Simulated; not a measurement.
# Run report: CH9FOSi, nudged elastic band (part 1 of 2)

- system: CH9FOSi
- method: RKS B3LYP-D4/def2-SVP

It belongs to a series of runs on one base structure; here: band between the two ends. Figures and captions count atoms from 1; the log counts them from 0 in places.

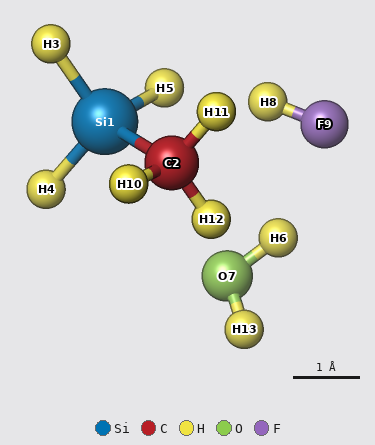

Fig. 1: The structure as given in the input (ball-and-stick view, seen at a tilt; atoms are numbered from 1 in the order of the input). Bond lengths as drawn: C–H 1.10 Å, C–Si 1.88 Å, F–H 0.94 Å, H–O 0.97 Å and H–Si 1.48 to 1.51 Å.

**Results in brief**

| quantity | value |
| --- | --- |
| outcome | converged |
| highest image above the start | 1.770 eV |
| highest image above the end | 2.809 eV |
| hardware | 2 threads of Arm Neoverse V1, 24 GiB of memory available, shared host |
| wall time | 7 min (CPU time 14 min) |
| peak memory | 0.24 GiB |

**Notes**

Whether the highest image is a saddle point, and of what order, was not checked.

**Input**
```yaml
crystal:
  periodic: [false, false, false]
  atoms:
    - { symbol: Si, position_ang: [-0.606172, -0.826265, -1.015119] }
    - { symbol: C, position_ang: [1.055029, 0.053105, -0.967046] }
    - { symbol: H, position_ang: [-0.541942, -2.028081, -1.90084] }
    - { symbol: H, position_ang: [-1.726407, 0.040783, -1.460243] }
    - { symbol: H, position_ang: [-0.948364, -1.371097, 0.347634] }
    - { symbol: H, position_ang: [-0.396563, 1.040247, 1.78538] }
    - { symbol: O, position_ang: [-0.974485, 1.530084, 1.176965] }
    - { symbol: H, position_ang: [0.008261, -0.99533, 1.564414] }
    - { symbol: F, position_ang: [0.542243, -0.558616, 2.202608] }
    - { symbol: H, position_ang: [1.341543, 0.400389, -1.972265] }
    - { symbol: H, position_ang: [1.848448, -0.611916, -0.591942] }
    - { symbol: H, position_ang: [0.972499, 0.918711, -0.296928] }
    - { symbol: H, position_ang: [-0.574091, 2.407784, 1.127381] }
basis:
  gaussian: { orbitals: def2-SVP }
hamiltonian:
  xc: b3lyp
  dispersion: d4
neb:
  order_check: false
  images: 7
  f_tol: 0.03
  max_iterations: 60
  final_atoms:
    - { symbol: Si, position_ang: [-1.85413858, -0.68806801, -0.34316752] }
    - { symbol: C, position_ang: [2.00321987, 0.47899864, -0.43136366] }
    - { symbol: H, position_ang: [-0.79076665, -1.61590545, -0.81100596] }
    - { symbol: H, position_ang: [-2.68885272, -0.27213477, -1.50575227] }
    - { symbol: H, position_ang: [-2.69010931, -1.31479434, 0.7058108] }
    - { symbol: H, position_ang: [-0.34820422, 0.09195129, 1.68664373] }
    - { symbol: O, position_ang: [-1.18555212, 0.69258773, 0.38707593] }
    - { symbol: H, position_ang: [1.52990963, 0.06854559, 0.46983439] }
    - { symbol: F, position_ang: [0.12290857, -0.53588422, 2.21753883] }
    - { symbol: H, position_ang: [1.85575812, 1.56991629, -0.47692311] }
    - { symbol: H, position_ang: [1.57527492, 0.00864756, -1.32939114] }
    - { symbol: H, position_ang: [3.08297547, 0.27466685, -0.40383495] }
    - { symbol: H, position_ang: [-0.61242398, 1.24127084, -0.16546606] }
  initial_path:
    images:
      - { positions_ang: [[-0.606172, -0.826265, -1.015119], [1.055029, 0.053105, -0.967046], [-0.541942, -2.028081, -1.90084], [-1.726407, 0.040783, -1.460243], [-0.948364, -1.371097, 0.347634], [-0.396563, 1.040247, 1.78538], [-0.974485, 1.530084, 1.176965], [0.008261, -0.99533, 1.564414], [0.542243, -0.558616, 2.202608], [1.341543, 0.400389, -1.972265], [1.848448, -0.611916, -0.591942], [0.972499, 0.918711, -0.296928], [-0.574091, 2.407784, 1.127381]] }
      - { positions_ang: [[-0.6855728, -0.74196993, -0.91057843], [1.09315049, 0.02447527, -0.86933947], [-0.5860907, -1.90734659, -1.83520827], [-1.6776038, 0.16848885, -1.45118121], [-1.06252296, -1.36554903, 0.38058145], [-0.3905587, 0.89835973, 1.77098726], [-1.04839371, 1.36548177, 1.11385073], [0.21060242, -0.8075253, 1.3608959], [0.57569114, -0.43981935, 2.13592886], [1.28505536, 0.31073121, -1.89258334], [1.86895722, -0.67662221, -0.5581471], [1.14044014, 0.91190145, -0.28879569], [-0.7231551, 2.25919212, 1.0435883]] }
      - { positions_ang: [[-0.7649736, -0.65767485, -0.80603786], [1.13127197, -0.00415445, -0.77163294], [-0.6302394, -1.78661218, -1.76957655], [-1.62880059, 0.29619469, -1.44211941], [-1.17668193, -1.36000106, 0.4135289], [-0.38455441, 0.75647246, 1.75659451], [-1.12230241, 1.20087954, 1.05073646], [0.41294384, -0.61972061, 1.15737779], [0.60913928, -0.32102269, 2.06924972], [1.22856772, 0.22107343, -1.81290167], [1.88946644, -0.74132842, -0.52435219], [1.30838128, 0.90509189, -0.28066338], [-0.8722192, 2.11060025, 0.95979561]] }
      - { positions_ang: [[-0.8443744, -0.57337978, -0.70149729], [1.16939346, -0.03278418, -0.6739264], [-0.6743881, -1.66587777, -1.70394482], [-1.57999739, 0.42390054, -1.43305762], [-1.29084089, -1.35445309, 0.44647636], [-0.37855011, 0.61458519, 1.74220177], [-1.19621112, 1.03627731, 0.9876222], [0.61528526, -0.43191591, 0.95385969], [0.64258742, -0.20222604, 2.00257058], [1.17208008, 0.13141564, -1.73322001], [1.90997566, -0.80603464, -0.49055729], [1.47632243, 0.89828234, -0.27253107], [-1.02128331, 1.96200837, 0.87600291]] }
      - { positions_ang: [[-0.92377519, -0.4890847, -0.59695671], [1.20751495, -0.06141391, -0.57621987], [-0.7185368, -1.54514336, -1.63831309], [-1.53119418, 0.55160638, -1.42399582], [-1.40499985, -1.34890511, 0.47942381], [-0.37254581, 0.47269792, 1.72780902], [-1.27011983, 0.87167508, 0.92450793], [0.81762669, -0.24411121, 0.75034158], [0.67603556, -0.08342938, 1.93589144], [1.11559243, 0.04175786, -1.65353835], [1.93048488, -0.87074085, -0.45676239], [1.64426357, 0.89147279, -0.26439877], [-1.17034741, 1.8134165, 0.79221022]] }
      - { positions_ang: [[-1.15636604, -0.53883053, -0.53350942], [1.40644118, 0.07368923, -0.54000582], [-0.73659426, -1.56283388, -1.43148631], [-1.82060882, 0.34567109, -1.44443494], [-1.72627722, -1.34037742, 0.53602055], [-0.36646041, 0.37751126, 1.7175177], [-1.2489779, 0.82690324, 0.79014993], [0.99569742, -0.16594701, 0.68021479], [0.53775382, -0.19654309, 2.00630329], [1.30063386, 0.42379746, -1.35938454], [1.84168239, -0.65089375, -0.67491957], [2.00394154, 0.7372713, -0.29925781], [-1.03086655, 1.67038008, 0.55279115]] }
      - { positions_ang: [[-1.38895689, -0.58857636, -0.47006212], [1.60536741, 0.20879237, -0.50379177], [-0.75465172, -1.5805244, -1.22465953], [-2.11002345, 0.13973581, -1.46487405], [-2.04755458, -1.33184973, 0.5926173], [-0.36037502, 0.28232461, 1.70722638], [-1.22783598, 0.78213141, 0.65579193], [1.17376816, -0.08778281, 0.61008799], [0.39947207, -0.3096568, 2.07671514], [1.48567528, 0.80583707, -1.06523073], [1.7528799, -0.43104664, -0.89307676], [2.36361952, 0.58306982, -0.33411686], [-0.89138569, 1.52734367, 0.31337208]] }
      - { positions_ang: [[-1.62154773, -0.63832218, -0.40661482], [1.80429364, 0.3438955, -0.46757771], [-0.77270919, -1.59821493, -1.01783274], [-2.39943809, -0.06619948, -1.48531316], [-2.36883195, -1.32332203, 0.64921405], [-0.35428962, 0.18713795, 1.69693506], [-1.20669405, 0.73735957, 0.52143393], [1.3518389, -0.00961861, 0.53996119], [0.26119032, -0.42277051, 2.14712698], [1.6707167, 1.18787668, -0.77107692], [1.66407741, -0.21119954, -1.11123395], [2.72329749, 0.42886833, -0.3689759], [-0.75190484, 1.38430725, 0.07395301]] }
      - { positions_ang: [[-1.85413858, -0.68806801, -0.34316752], [2.00321987, 0.47899864, -0.43136366], [-0.79076665, -1.61590545, -0.81100596], [-2.68885272, -0.27213477, -1.50575227], [-2.69010931, -1.31479434, 0.7058108], [-0.34820422, 0.09195129, 1.68664373], [-1.18555212, 0.69258773, 0.38707593], [1.52990963, 0.06854559, 0.46983439], [0.12290857, -0.53588422, 2.21753883], [1.85575812, 1.56991629, -0.47692311], [1.57527492, 0.00864756, -1.32939114], [3.08297547, 0.27466685, -0.40383495], [-0.61242398, 1.24127084, -0.16546606]] }
```

Run as:
```bash
dft run input.yaml --threads 2 --pin off --max-ram 3072MiB --backend cpu --events-out ev --progress --plain --runs-dir out
```

**Log**
```
Engine: dft, aarch64-unknown-linux-gnu
Functional definition: B3LYP
  parameter a0 = 0.2
  parameter ax = 0.72
  parameter ac = 0.81
  exchange = (1 - a0 - ax)*slater_x + ax*b88_x + a0*exact_x
  correlation = (1 - ac)*vwn_rpa_c + ac*lyp_c
1117 factors; integrals over basis functions are off by at most 4.7e-4 eV
mean field evaluation 1: about -13810.0805 eV, gradient 6.8e1 eV
mean field evaluation 2: about -13802.6474 eV, gradient 9.1e1 eV
mean field evaluation 4: about -13819.0432 eV, gradient 3.4e0 eV
mean field evaluation 8: about -13819.0775 eV, gradient 8.8e-2 eV
mean field evaluation 16: about -13819.0775 eV, gradient 2.1e-5 eV
mean field -13819.07750562 eV, -507.8417314242 hartree, gradient 2.1e-5 eV, S^2 0.000000; 0 other end points of the search recorded, 0 dependent functions left out
the calculation of the forces begins
reference -13819.07775747 eV, -507.8417406797 hartree; 23, 23 occupied and 82, 82 virtual orbitals, 1117 factors
1116 factors; integrals over basis functions are off by at most 9.5e-4 eV
mean field -13820.14482236 eV, -507.8809545910 hartree, gradient 2.8e-5 eV, S^2 0.000000; 0 other end points of the search recorded, 0 dependent functions left out
[... from here on the field's lines of each further geometry are left out, up to the last ...]
NEB iter   1: max|band force component| = 2.771e1 eV/Å  barrier→ = 9.1306 eV  barrier← = 10.1694 eV  Δτ_max = 0.1997 Å  (218 SCF iters)
NEB iter   2: max|band force component| = 5.755e0 eV/Å  barrier→ = 2.0024 eV  barrier← = 3.0412 eV  Δτ_max = 0.2000 Å  (200 SCF iters)
NEB iter   3: max|band force component| = 4.213e0 eV/Å  barrier→ = 1.9116 eV  barrier← = 2.9503 eV  Δτ_max = 0.2000 Å  (193 SCF iters)
NEB iter   4: max|band force component| = 2.053e0 eV/Å  barrier→ = 1.9139 eV  barrier← = 2.9526 eV  Δτ_max = 0.2000 Å  (188 SCF iters)
NEB iter   5: max|band force component| = 1.538e0 eV/Å  barrier→ = 1.6978 eV  barrier← = 2.7366 eV  Δτ_max = 0.2000 Å  (189 SCF iters)
NEB iter   6: max|band force component| = 1.204e0 eV/Å  barrier→ = 1.2623 eV  barrier← = 2.3011 eV  Δτ_max = 0.1333 Å  (189 SCF iters)
NEB iter   7: max|band force component| = 1.347e0 eV/Å  barrier→ = 1.2911 eV  barrier← = 2.3299 eV  Δτ_max = 0.0669 Å  (178 SCF iters)
NEB iter   8: max|band force component| = 1.426e0 eV/Å  barrier→ = 1.3093 eV  barrier← = 2.3480 eV  Δτ_max = 0.0336 Å  (176 SCF iters)
NEB iter   9: max|band force component| = 1.116e0 eV/Å  barrier→ = 1.2987 eV  barrier← = 2.3374 eV  Δτ_max = 0.0335 Å  (178 SCF iters)
NEB iter  10: max|band force component| = 7.171e-1 eV/Å  barrier→ = 1.2618 eV  barrier← = 2.3005 eV  Δτ_max = 0.0671 Å  (177 SCF iters)
NEB iter  11: max|band force component| = 5.291e-1 eV/Å  barrier→ = 1.3091 eV  barrier← = 2.3479 eV  CI = image 3  Δτ_max = 0.0673 Å  (179 SCF iters)
NEB iter  12: max|band force component| = 8.708e-1 eV/Å  barrier→ = 1.4581 eV  barrier← = 2.4969 eV  CI = image 3  Δτ_max = 0.0336 Å  (175 SCF iters)
NEB iter  13: max|band force component| = 8.549e-1 eV/Å  barrier→ = 1.4801 eV  barrier← = 2.5189 eV  CI = image 3  Δτ_max = 0.0676 Å  (178 SCF iters)
NEB iter  14: max|band force component| = 7.591e-1 eV/Å  barrier→ = 1.6287 eV  barrier← = 2.6674 eV  CI = image 3  Δτ_max = 0.1331 Å  (176 SCF iters)
NEB iter  15: max|band force component| = 5.535e-1 eV/Å  barrier→ = 1.7198 eV  barrier← = 2.7586 eV  CI = image 3  Δτ_max = 0.1352 Å  (169 SCF iters)
NEB iter  16: max|band force component| = 8.513e-1 eV/Å  barrier→ = 1.8312 eV  barrier← = 2.8699 eV  CI = image 3  Δτ_max = 0.0669 Å  (173 SCF iters)
NEB iter  17: max|band force component| = 6.112e-1 eV/Å  barrier→ = 1.7993 eV  barrier← = 2.8381 eV  CI = image 3  Δτ_max = 0.0523 Å  (172 SCF iters)
NEB iter  18: max|band force component| = 2.131e-1 eV/Å  barrier→ = 1.7819 eV  barrier← = 2.8207 eV  CI = image 3  Δτ_max = 0.0202 Å  (171 SCF iters)
NEB iter  19: max|band force component| = 1.885e-1 eV/Å  barrier→ = 1.7795 eV  barrier← = 2.8183 eV  CI = image 3  Δτ_max = 0.0267 Å  (163 SCF iters)
NEB iter  20: max|band force component| = 1.725e-1 eV/Å  barrier→ = 1.7760 eV  barrier← = 2.8148 eV  CI = image 3  Δτ_max = 0.0542 Å  (169 SCF iters)
NEB iter  21: max|band force component| = 1.051e-1 eV/Å  barrier→ = 1.7728 eV  barrier← = 2.8115 eV  CI = image 3  Δτ_max = 0.0261 Å  (171 SCF iters)
NEB iter  22: max|band force component| = 7.087e-2 eV/Å  barrier→ = 1.7716 eV  barrier← = 2.8103 eV  CI = image 3  Δτ_max = 0.0215 Å  (164 SCF iters)
NEB iter  23: max|band force component| = 5.313e-2 eV/Å  barrier→ = 1.7708 eV  barrier← = 2.8095 eV  CI = image 3  Δτ_max = 0.0198 Å  (174 SCF iters)
NEB iter  24: max|band force component| = 3.365e-2 eV/Å  barrier→ = 1.7705 eV  barrier← = 2.8093 eV  CI = image 3  Δτ_max = 0.0141 Å  (154 SCF iters)
the calculation of the forces begins
reference -13820.14172757 eV, -507.8808408599 hartree; 23, 23 occupied and 82, 82 virtual orbitals, 1117 factors
1117 factors; integrals over basis functions are off by at most 9.6e-4 eV
mean field evaluation 1248: about -13817.2589 eV, gradient 1.1e-1 eV
mean field -13817.25891867 eV, -507.7748995865 hartree, gradient 7.4e-5 eV, S^2 0.000000; 1 other end points of the search recorded, 0 dependent functions left out
the calculation of the forces begins
reference -13817.25916068 eV, -507.7749084804 hartree; 23, 23 occupied and 82, 82 virtual orbitals, 1117 factors
NEB iter  25: max|band force component| = 1.710e-2 eV/Å  barrier→ = 1.7705 eV  barrier← = 2.8092 eV  CI = image 3  Δτ_max = 0.0000 Å  (315 SCF iters)
```
